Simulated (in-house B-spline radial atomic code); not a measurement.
**Rf²⁺: many-body perturbation calculation**

System: Rf²⁺, core [Rn] 5f14.
Method: configuration interaction of two valence electrons with many-body perturbation theory for the core (screened one- and two-electron correlation potentials), Breit and QED, no-pair Dirac, B-spline basis (in-house B-spline radial atomic code).

### Summary

- outcome: converged
- hardware: 1 thread of Intel Xeon (Granite Rapids), 192 GiB of memory available, shared host
- wall time: 1.9 min

### Notes

Caveats: levels with the lowest nd electron over a p6 core lie up to 1200 cm⁻¹ too low for each such electron near neutrality; the outer n is counted by energy, so a perturber such as np2 can shift it by one.

### Input
```
basis_form = 3
Z = 104
core_configuration = [Rn] 5f14
rms_radius = 5.953235317554127
mass_number = 267
speed_of_light = 137.035999084
box_radius = 22.5
lmax = 6
intervals = 64
virtual_cutoff = 21632.0
```

The run was one of a batch that the task file lists, launched with:
```bash
python <driver script> task.json out
```

The program writes its results to a structured record and prints no log; tables and figures of this report are taken from that record.

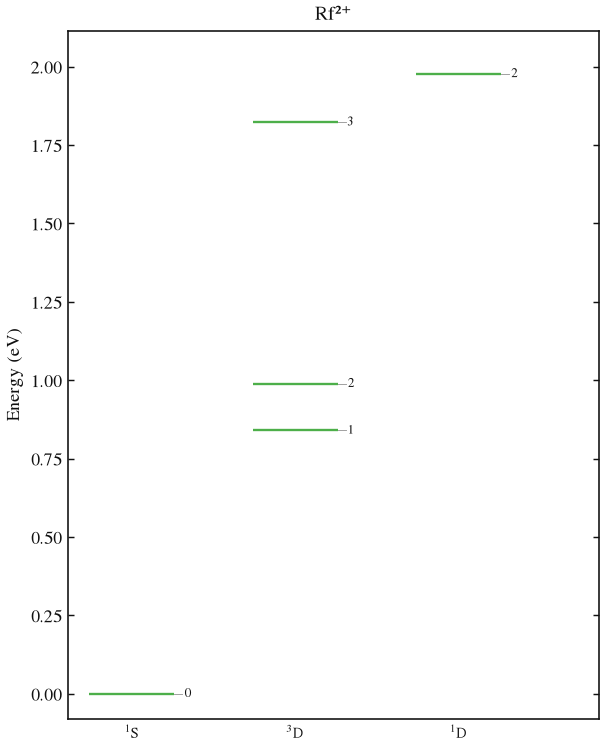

**Figure 1.** Levels of Rf²⁺, two electrons outside the core [Rn] 5f¹⁴. CI+MBPT: configuration interaction in the frozen-core Dirac–Hartree–Fock potential with screened core-valence correlation, Breit and QED terms; computed with a B-spline radial code. The lowest level is 7s² ¹S₀. The first excited level, 7s 6d ³D₁, lies at 0.840 eV. All levels drawn have even parity, so no electric dipole line joins them. The ionisation energy is 23.78 eV, against 22.80 eV from CI without core-valence correlation and a tabulated theoretical value of 23.84 eV.

```
    Level  E (eV)
  7s² ¹S₀       0
7s 6d ³D₁  0.8402
7s 6d ³D₂  0.9888
7s 6d ³D₃   1.823
7s 6d ¹D₂   1.977
```
